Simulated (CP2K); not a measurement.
**CH8NSi2 (SMILES [CH2]N([SiH3])[SiH3]): a chain of runs**

Aim: a geometry optimisation (doublet CH8NSi2, PM6), then energy and forces (quartet CH8NSi2, PM6), then a structure relaxation (quartet CH8NSi2, PM6), then energy and gradient (doublet CH8NSi2, PM6) of CH8NSi2. 

The calculation is run with CP2K 2026.2.

## (1) The molecule

The species is CH8NSi2 (12 atoms), meant as a doublet with charge 0. SMILES: `[CH2]N([SiH3])[SiH3]`. Geometry: relaxed at GFN2-xTB. This is one conformer, not always the lowest. The run starts from this shape.

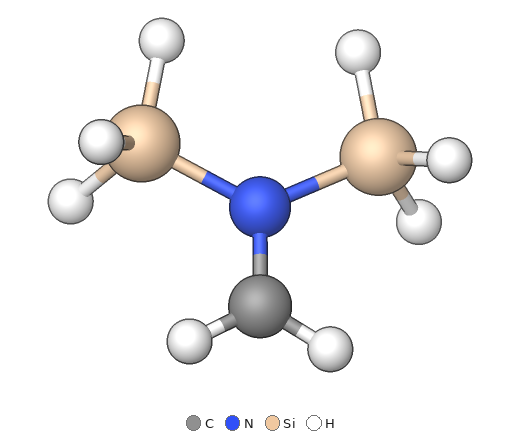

Viewed from a chosen angle; carbon grey, nitrogen blue, silicon light orange, hydrogen white.

## (2) A structure relaxation at PM6 (run 1)

File gas.inp:

```
&GLOBAL
  PROJECT gas
  RUN_TYPE GEO_OPT
  PRINT_LEVEL LOW
&END
&FORCE_EVAL
  METHOD QUICKSTEP
  &DFT
    CHARGE 0
    MULTIPLICITY 2
    SPIN_POLARIZED T
    &QS
      METHOD PM6
      EPS_DEFAULT 1.0E-10
      &SE
        &COULOMB
          CUTOFF [angstrom] 50
          RC_RANGE [angstrom] 0
        &END
        &EXCHANGE
          CUTOFF [angstrom] 50
          RC_RANGE [angstrom] 0
        &END
      &END
    &END
    &POISSON
      PERIODIC NONE
      POISSON_SOLVER ANALYTIC
    &END
    # SCF settings
    &SCF
      SCF_GUESS ATOMIC
      EPS_SCF 1.0E-07
      MAX_SCF 100
      ADDED_MOS 2
      &DIAGONALIZATION
        ALGORITHM STANDARD
      &END
      &MIXING
        METHOD DIRECT_P_MIXING
        ALPHA 0.4
      &END
    &END
    &PRINT
      &MOMENTS
        PERIODIC F
        REFERENCE COM
        MAX_MOMENT 1
      &END
      &MULLIKEN OFF
      &END
      &HIRSHFELD OFF
      &END
    &END
  &END
  # atoms, cell and kinds
  &SUBSYS
    # box in angstrom
    &CELL
      ABC [angstrom] 16.3 16.2 17.2
      PERIODIC NONE
    &END
    &COORD
      UNIT bohr
      C      0.1619306     2.9287920     0.2294316
      N      0.0183492     0.3541158     0.0272310
      Si    -1.5203036    -1.2463311     2.4801522
      Si     1.4106806    -1.0069595    -2.6476197
      H      1.0529365     4.0047832    -1.2339345
      H     -0.6835517     3.8623167     1.8128521
      H     -0.1934702    -0.6965153     4.8517206
      H     -1.4311085    -3.9171566     1.8262313
      H     -4.1167495    -0.2868226     2.6467126
      H      0.1705667     0.0369064    -4.8978111
      H      1.0348707    -3.7212676    -2.4104780
      H      4.0958680    -0.3118804    -2.6844882
    &END
    &TOPOLOGY
      &CENTER_COORDINATES
      &END
    &END
  &END
&END
# ionic moves
&MOTION
  &GEO_OPT
    OPTIMIZER BFGS
    MAX_ITER 100
    MAX_FORCE 4.5E-04
    RMS_FORCE 3.0E-04
  &END
  # extra output
  &PRINT
    &TRAJECTORY
      &EACH
        GEO_OPT 1
      &END
    &END
    &FORCES ON
      &EACH
        GEO_OPT 1
      &END
    &END
    &RESTART OFF
    &END
    &RESTART_HISTORY OFF
    &END
  &END
&END
```

The run is started by

```console
$ OMP_NUM_THREADS=1 cp2k.psmp -i gas.inp -o gas.out
```

Output:

```text
CP2K| version string:                                       CP2K version 2026.2
[...]
 GLOBAL| Method name                                                        CP2K
[...]
 GLOBAL| Run type                                                        GEO_OPT
[...]
                             - Atoms:                                         12
[...]
                             - Spherical basis functions:                     34
[...]
 Number of electrons:                                                         13
[...]
     1 P_Mix/Diag. 0.40E+00    0.0     0.38950929       -13.8878869557 -1.39E+01
[...]
  *** SCF run converged in    23 steps ***
[...]
 ENERGY| Total FORCE_EVAL ( QS ) energy [hartree]            -20.459838407414139
[...]
 OPT| Step number                                                              0
[...]
 OPT| Total energy [hartree]                                      -20.4598384074
[...]
 OPT| Step number                                                             12
[...]
 OPT| Total energy [hartree]                                      -20.4644323550
[...]
 OPT| Step number                                                             13
[...]
 OPT| Total energy [hartree]                                      -20.4644325196
[...]
 ***                    GEOMETRY OPTIMIZATION COMPLETED                      ***
[...]
    10 DIIS/Diag.  0.15E-06    0.0     0.00000008       -20.4644325196 -9.52E-13
  *** SCF run converged in    10 steps ***
  Core-core repulsion energy [eV]:                           1401.92124746040008
  Core Hamiltonian energy [eV]:                              -850.50503508506051
  Two-electron integral energy [eV]:                        -2216.56348214574246
  Electronic energy [eV]:                                   -1958.78677615793140
  Total energy [eV]:                                         -556.86552869753143
  Atomic reference energy [eV]:                               556.77117888995065
  Heat of formation [kcal/mol]:                                -2.17575842303191
[...]
 SE_DIPOLE| Moment [Debye]         -0.01303484      -0.24666639      -0.01898828
 SE_DIPOLE| Derivative [a.u.]       0.00000000       0.00000000       0.00000000
 ENERGY| Total FORCE_EVAL ( QS ) energy [hartree]            -20.464432519603761
[...]
```

Wall time 1.9 s (1 thread of Intel Xeon 6975P-C (Granite Rapids), shared host); peak memory 0.19 GiB.

The path in brief:

```
step  energy from the first frame kept (eV)  largest force (eV/Å)
   1                                 0.0000                0.3587
   2                                -0.0357                0.3318
   3                                -0.0406                0.2229
   4                                -0.0422                0.0598
   5                                -0.0425                0.0149
   6                                -0.0427                0.0328
   7                                -0.0427                0.0275
   8                                -0.0428                0.0113
   9                                -0.0428                0.0091
  10                                -0.0429                0.0166
  11                                -0.0429                0.0166
  12                                -0.0430                0.0073
  13                                -0.0430                0.0016
  14                                -0.0430                0.0016
```

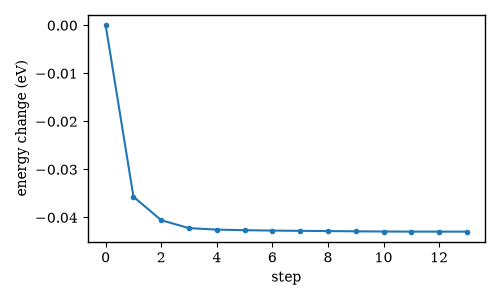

Energy along the run.

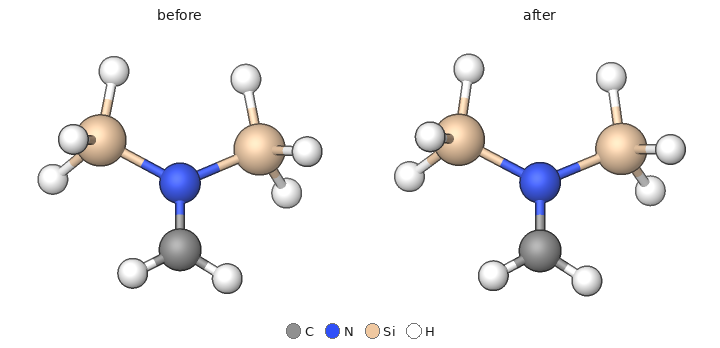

Before and after, at one scale.

After the run. Bond lengths: C1–N2 1.400 Å, N2–Si3 1.780 Å, N2–Si4 1.780 Å, C1–H5 1.079 Å, C1–H6 1.079 Å, Si3–H7 1.472 Å, Si3–H8 1.475 Å, Si3–H9 1.472 Å, Si4–H10 1.472 Å, Si4–H11 1.475 Å, Si4–H12 1.472 Å. Some angles: C1–N2–Si3 116.2°, C1–N2–Si4 116.2°, Si3–N2–Si4 127.6°, N2–C1–H5 121.6°, N2–C1–H6 121.6°, N2–Si3–H7 110.4°, N2–Si3–H8 108.6°, N2–Si3–H9 110.4°, N2–Si4–H10 110.5°, N2–Si4–H11 108.6°.

## (3) The quartet: energy and gradient at PM6 (run 2)

File molecule.inp:

```
&GLOBAL
   PROJECT_NAME molecule
   RUN_TYPE ENERGY_FORCE
   PRINT_LEVEL MEDIUM
&END

&FORCE_EVAL
   METHOD QUICKSTEP
   &DFT
      CHARGE 0
      MULTIPLICITY 4
      UKS T
      &QS
         METHOD PM6
         EPS_DEFAULT 1.0E-10
         &SE
            &COULOMB
               CUTOFF [angstrom] 50
               RC_RANGE [angstrom] 0
            &END
            &EXCHANGE
               CUTOFF [angstrom] 50
               RC_RANGE [angstrom] 0
            &END
         &END
      &END
      &POISSON
         PERIODIC NONE
         POISSON_SOLVER ANALYTIC
      &END
      &SCF
         SCF_GUESS ATOMIC
         EPS_SCF 1.0E-07
         MAX_SCF 30
         &OT ON
            MINIMIZER CG
            PRECONDITIONER FULL_ALL
         &END
         &OUTER_SCF
            EPS_SCF 1.0E-07
            MAX_SCF 10
         &END
      &END
      &PRINT
         &MOMENTS
            PERIODIC F
            REFERENCE COM
            MAX_MOMENT 1
         &END
         &MO_CUBES
            NLUMO 3
            NHOMO -1
            WRITE_CUBE F
         &END
         &HIRSHFELD OFF
         &END
      &END
   &END
   &SUBSYS
      &CELL
         ABC [angstrom] 16.4 16.3 17.3
         PERIODIC NONE
      &END
      &COORD
         UNIT bohr
         C     15.5598216    18.2609357    16.4995956
         N     15.4280775    15.6256351    16.3010157
         Si    13.8596312    14.0237010    18.8091906
         Si    16.8528138    14.2687135    13.5722719
         H     16.4729996    19.3944917    15.0716279
         H     14.7527385    19.2532214    18.0876497
         H     15.1521945    14.5014011    21.2262485
         H     13.8825933    11.2897587    18.2685172
         H     11.2292477    14.9032854    19.0298444
         H     15.6458665    15.2383508    11.2605416
         H     16.5423167    11.5016329    13.6913511
         H     19.5622219    14.8945133    13.4784243
      &END
      &TOPOLOGY
         &CENTER_COORDINATES
         &END
      &END
   &END
   &PRINT
      &FORCES ON
      &END
   &END
&END
```

The run is started by

```console
$ OMP_NUM_THREADS=1 cp2k.psmp molecule.inp > molecule.out
```

Output:

```text
CP2K| version string:                                       CP2K version 2026.2
[...]
 GLOBAL| Method name                                                        CP2K
[...]
 GLOBAL| Run type                                                   ENERGY_FORCE
[...]
                             - Atoms:                                         12
[...]
                             - Spherical basis functions:                     34
[...]
 Number of electrons:                                                         14
[...]
     1 OT CG       0.15E+00    0.0     0.12862857       -15.5370752038 -1.55E+01
[...]
    27 OT CG       0.14E+01    0.0     0.00000006       -20.2910476464 -6.68E-12
  *** SCF run converged in    27 steps ***
  Core-core repulsion energy [eV]:                           1401.92117341129369
  Core Hamiltonian energy [eV]:                              -835.55096046760502
  Two-electron integral energy [eV]:                        -2237.03539860186856
  Electronic energy [eV]:                                   -1954.06865976853942
  Total energy [eV]:                                         -552.14748635724561
  Atomic reference energy [eV]:                               556.77117888995065
  Heat of formation [kcal/mol]:                               106.62489125830997
[...]
 ENERGY| Total FORCE_EVAL ( QS ) energy [hartree]            -20.291047646379539
 FORCES| Atomic forces [hartree/bohr]
 FORCES|   Atom     x               y               z               |f|
 FORCES|      1  3.96030479E-03  7.95855155E-02  5.98597221E-03   7.99085111E-02
 FORCES|      2 -1.40447086E-03 -2.88161988E-02 -2.15084924E-03   2.89304685E-02
 FORCES|      3 -1.50017918E-02 -3.06775847E-02  2.08817038E-02   4.00276593E-02
 FORCES|      4  1.19553861E-02 -2.85411962E-02 -2.53924634E-02   4.00288438E-02
 FORCES|      5  1.13593105E-04  3.75003050E-03  2.64488725E-04   3.76106187E-03
 FORCES|      6  2.65671108E-04  3.73964450E-03  3.02881782E-04   3.76128428E-03
 FORCES|      7  4.45393302E-03  2.89298988E-03  5.51740535E-03   7.65824207E-03
 FORCES|      8 -3.12388804E-03 -6.78235249E-03  4.31251817E-03   8.62303860E-03
 FORCES|      9 -6.45861135E-03  3.93243348E-03 -5.51846395E-04   7.58170351E-03
 FORCES|     10 -4.04869764E-03  4.11864198E-03 -4.99461277E-03   7.63553018E-03
 FORCES|     11  2.45325022E-03 -6.33516418E-03 -5.31026579E-03   8.62274114E-03
 FORCES|     12  6.83532139E-03  3.13324060E-03  1.13506764E-03   7.60441935E-03
 FORCES| Sum     1.52655666E-16  2.46330734E-16  1.38777878E-17
[...]
```

It took 2.2 s on 1 thread of Intel Xeon 6975P-C (Granite Rapids), shared host; peak memory 0.18 GiB.

## (4) The quartet: a structure relaxation at PM6 (run 3)

File qs.inp:

```
&FORCE_EVAL
  METHOD QS
  &DFT
    CHARGE 0
    MULTIPLICITY 4
    LSD T
    &QS
      METHOD PM6
      EPS_DEFAULT 1.0E-10
      &SE
        &COULOMB
          CUTOFF [angstrom] 50
          RC_RANGE [angstrom] 0
        &END
        &EXCHANGE
          CUTOFF [angstrom] 50
          RC_RANGE [angstrom] 0
        &END
      &END
    &END
    &POISSON
      PERIODIC NONE
      POISSON_SOLVER ANALYTIC
    &END
    &SCF
      SCF_GUESS ATOMIC
      EPS_SCF 1.0E-07
      MAX_SCF 30
      &OT ON
        MINIMIZER CG
        PRECONDITIONER FULL_ALL
      &END
      &OUTER_SCF
        EPS_SCF 1.0E-07
        MAX_SCF 10
      &END
    &END
    &PRINT
      &MOMENTS
        PERIODIC F
        REFERENCE COM
        MAX_MOMENT 1
      &END
      &MULLIKEN OFF
      &END
      &HIRSHFELD OFF
      &END
    &END
  &END
  &SUBSYS
    &CELL
      ABC [angstrom] 16.4 16.3 17.3
      PERIODIC NONE
    &END
    &COORD
      UNIT bohr
      C     15.5598216    18.2609357    16.4995956
      N     15.4280775    15.6256351    16.3010157
      Si    13.8596312    14.0237010    18.8091906
      Si    16.8528138    14.2687135    13.5722719
      H     16.4729996    19.3944917    15.0716279
      H     14.7527385    19.2532214    18.0876497
      H     15.1521945    14.5014011    21.2262485
      H     13.8825933    11.2897587    18.2685172
      H     11.2292477    14.9032854    19.0298444
      H     15.6458665    15.2383508    11.2605416
      H     16.5423167    11.5016329    13.6913511
      H     19.5622219    14.8945133    13.4784243
    &END
    &TOPOLOGY
      &CENTER_COORDINATES
      &END
    &END
  &END
&END
&MOTION
  &GEO_OPT
    OPTIMIZER BFGS
    MAX_ITER 100
    MAX_FORCE 4.5E-04
    RMS_FORCE 3.0E-04
  &END
  &PRINT
    &TRAJECTORY
      &EACH
        GEO_OPT 1
      &END
    &END
    &FORCES ON
      &EACH
        GEO_OPT 1
      &END
    &END
    &RESTART OFF
    &END
    &RESTART_HISTORY OFF
    &END
  &END
&END
&GLOBAL
  PROJECT qs
  RUN_TYPE GEO_OPT
  PRINT_LEVEL LOW
&END
```

The run is started by

```console
$ OMP_NUM_THREADS=1 cp2k.psmp qs.inp > qs.out
```

Output:

```text
CP2K| version string:                                       CP2K version 2026.2
[...]
 GLOBAL| Method name                                                        CP2K
[...]
 GLOBAL| Run type                                                        GEO_OPT
[...]
                             - Atoms:                                         12
[...]
                             - Spherical basis functions:                     34
[...]
 Number of electrons:                                                         14
[...]
     1 OT CG       0.15E+00    0.0     0.12862857       -15.5370752038 -1.55E+01
[...]
  *** SCF run converged in    27 steps ***
[...]
 ENERGY| Total FORCE_EVAL ( QS ) energy [hartree]            -20.291047646379539
[...]
 OPT| Step number                                                              0
[...]
 OPT| Total energy [hartree]                                      -20.2910476464
[...]
 OPT| Step number                                                             34
[...]
 OPT| Total energy [hartree]                                      -20.3511098531
[...]
 OPT| Step number                                                             35
[...]
 OPT| Total energy [hartree]                                      -20.3511099812
[...]
 ***                    GEOMETRY OPTIMIZATION COMPLETED                      ***
[...]
     6 OT CG       0.10E+01    0.0     0.00000005       -20.3511099812 -1.01E-11
  *** SCF run converged in     6 steps ***
  Core-core repulsion energy [eV]:                           1389.10449227069239
  Core Hamiltonian energy [eV]:                              -838.54821537381099
  Two-electron integral energy [eV]:                        -2208.67628500200453
  Electronic energy [eV]:                                   -1942.88635787481303
  Total energy [eV]:                                         -553.78186560412064
  Atomic reference energy [eV]:                               556.77117888995065
  Heat of formation [kcal/mol]:                                68.93520747413862
[...]
 SE_DIPOLE| Moment [Debye]         -0.08673734      -1.72558121      -0.13051927
 SE_DIPOLE| Derivative [a.u.]       0.00000000       0.00000000       0.00000000
 ENERGY| Total FORCE_EVAL ( QS ) energy [hartree]            -20.351109981151978
[...]
```

Wall time 8.7 s (1 thread of Intel Xeon 6975P-C (Granite Rapids), shared host); peak memory 0.18 GiB.

Step by step:

```
step  energy from the first frame kept (eV)  largest force (eV/Å)
   1                                 0.0000                1.4351
   3                                -0.1492                0.3987
   5                                -0.1797                0.2831
   7                                -0.1985                0.3099
   9                                -0.2163                0.2422
  11                                -0.1400                2.3135
  13                                -0.3551                1.5972
  15                                -0.8420                1.2366
  17                                -0.9740                0.8883
  19                                -1.0811                0.5610
  21                                -1.1671                0.4534
  23                                -1.2052                0.4246
  25                                -1.2263                0.4186
  27                                -1.2354                0.1069
  29                                -1.2383                0.0820
  31                                -1.2388                0.0225
  33                                -1.2389                0.0089
  35                                -1.2389                0.0023
  36                                -1.2389                0.0023
```

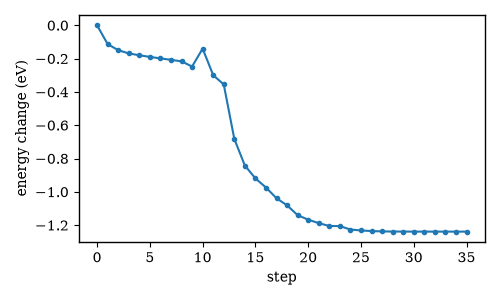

Energy along the run.

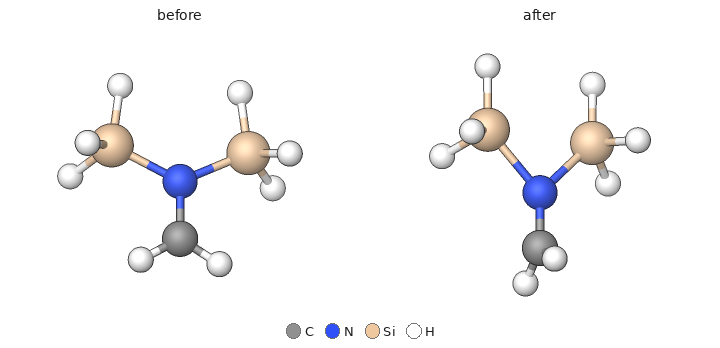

Before and after, at one scale.

After the run. Bond lengths: C1–N2 1.350 Å, N2–Si3 1.885 Å, N2–Si4 1.885 Å, C1–H5 1.082 Å, C1–H6 1.082 Å, Si3–H7 1.491 Å, Si3–H8 1.492 Å, Si3–H9 1.490 Å, Si4–H10 1.491 Å, Si4–H11 1.492 Å, Si4–H12 1.490 Å. Some angles: C1–N2–Si3 136.9°, C1–N2–Si4 136.9°, Si3–N2–Si4 86.2°, N2–C1–H5 121.3°, N2–C1–H6 121.3°, N2–Si3–H7 98.1°, N2–Si3–H8 139.2°, N2–Si3–H9 97.2°, N2–Si4–H10 98.1°, N2–Si4–H11 139.3°.

## (5) Energy and forces at PM6 (run 4)

File gas.inp:

```
&GLOBAL
  PROJECT_NAME gas
  RUN_TYPE ENERGY_FORCE
  PRINT_LEVEL MEDIUM
&END GLOBAL
&FORCE_EVAL
  METHOD Quickstep
  &DFT
    MULTIPLICITY 2
    LSD T
    ! Quickstep
    &QS
      METHOD PM6
      EPS_DEFAULT 1.0E-10
      &SE
        &COULOMB
          CUTOFF [angstrom] 50
          RC_RANGE [angstrom] 0
        &END COULOMB
        &EXCHANGE
          CUTOFF [angstrom] 50
          RC_RANGE [angstrom] 0
        &END EXCHANGE
      &END SE
    &END QS
    &POISSON
      PERIODIC NONE
      POISSON_SOLVER ANALYTIC
    &END POISSON
    ! self-consistent field
    &SCF
      SCF_GUESS ATOMIC
      EPS_SCF 1.0E-07
      MAX_SCF 100
      ADDED_MOS 2
      &DIAGONALIZATION
        ALGORITHM STANDARD
      &END DIAGONALIZATION
      &MIXING
        METHOD DIRECT_P_MIXING
        ALPHA 0.4
      &END MIXING
    &END SCF
    ! extra output
    &PRINT
      &MOMENTS
        PERIODIC F
        REFERENCE COM
        MAX_MOMENT 1
      &END MOMENTS
      &MO ON
        ENERGIES T
        OCCUPATION_NUMBERS T
        NDIGITS 6
        &EACH
          QS_SCF 0
        &END EACH
        ADD_LAST NUMERIC
      &END MO
      &HIRSHFELD OFF
      &END HIRSHFELD
    &END PRINT
  &END DFT
  &SUBSYS
    ! vacuum box
    &CELL
      ABC 16.5 16.9 16.6
      PERIODIC NONE
    &END CELL
    &COORD
      UNIT bohr
      C     15.6965263    18.9901262    16.6544530
      N     15.5685635    16.4489340    16.4624833
      Si    13.8404694    13.8010516    18.1016431
      Si    17.0355824    13.9170997    14.4321408
      H     14.4398376    20.2020208    15.5887250
      H     17.0597275    19.8971796    17.8804034
      H     14.9860970    14.0996132    20.6583329
      H     13.3878195    11.0348875    17.7967093
      H     11.2605983    14.9205953    17.9580976
      H     15.9460986    14.7095261    11.9576124
      H     17.2058468    11.1051967    14.3147831
      H     19.7135266    14.7377170    14.7236121
    &END COORD
    &TOPOLOGY
      &CENTER_COORDINATES
      &END CENTER_COORDINATES
    &END TOPOLOGY
  &END SUBSYS
  ! extra output
  &PRINT
    &FORCES ON
    &END FORCES
  &END PRINT
&END FORCE_EVAL
```

The run is started by

```console
$ OMP_NUM_THREADS=1 cp2k.psmp gas.inp > gas.out
```

Output:

```text
CP2K| version string:                                       CP2K version 2026.2
 CP2K| Input file name                                                   gas.inp

[... 174 lines left out ...]
  Step     Update method      Time    Convergence         Total energy    Change
[... 109 lines left out ...]
  Total energy [eV]:                                         -553.93912798527094
[... 1 line left out ...]
  Atomic reference energy [eV]:                               556.77117888995065
  Heat of formation [kcal/mol]:                                65.30865052413341

 *******************************************************************************
 *   ___                                                                       *
 *  /   \                                                                      *
 * [ABORT]                                                                     *
 *  \___/     SCF run NOT converged. To continue the calculation regardless,   *
 *    |             please set the keyword IGNORE_CONVERGENCE_FAILURE.         *
 *  O/|                                                                        *
 * /| |                                                                        *
 * / \                                                            qs_scf.F:702 *
 *******************************************************************************

 ===== Routine Calling Stack =====

            4 scf_env_do_scf
            3 qs_energies
            2 qs_forces
            1 CP2K
```

Run time: 1.4 s. Hardware: 1 thread of Intel Xeon 6975P-C (Granite Rapids), shared host; peak memory 0.18 GiB.

The run stopped without converging.

## (6) What came out

| quantity | value |
| --- | --- |
| run 1, PM6: total energy at the end | -20.46443 Eh |
| run 1, PM6: dipole moment | 0.25 D |
| run 1, PM6: heat of formation | -2.2 kcal/mol |
| quartet, run 2: total energy | -20.29105 Eh |
| quartet, run 2: dipole moment | 1.75 D |
| quartet, run 2: heat of formation at this unrelaxed shape | 106.6 kcal/mol |
| quartet, run 2: largest force on an atom | 4.109 eV/Å |
| quartet, run 3: total energy at the end | -20.35111 Eh |
| quartet, run 3: dipole moment | 1.73 D |
| quartet, run 3: heat of formation | 68.9 kcal/mol |
| run 4, PM6 | no result (not converged) |
| adiabatic energy of the quartet above the doublet (no zero-point term) | 3.084 eV |

**Reading.** The adiabatic energy of the quartet above the doublet (no zero-point term) is 3.08 eV (71 kcal/mol). The optimisation (run 1, PM6) took 13 steps. The optimisation (quartet, run 3) took 35 steps. 1 of the 4 runs gave no usable result.
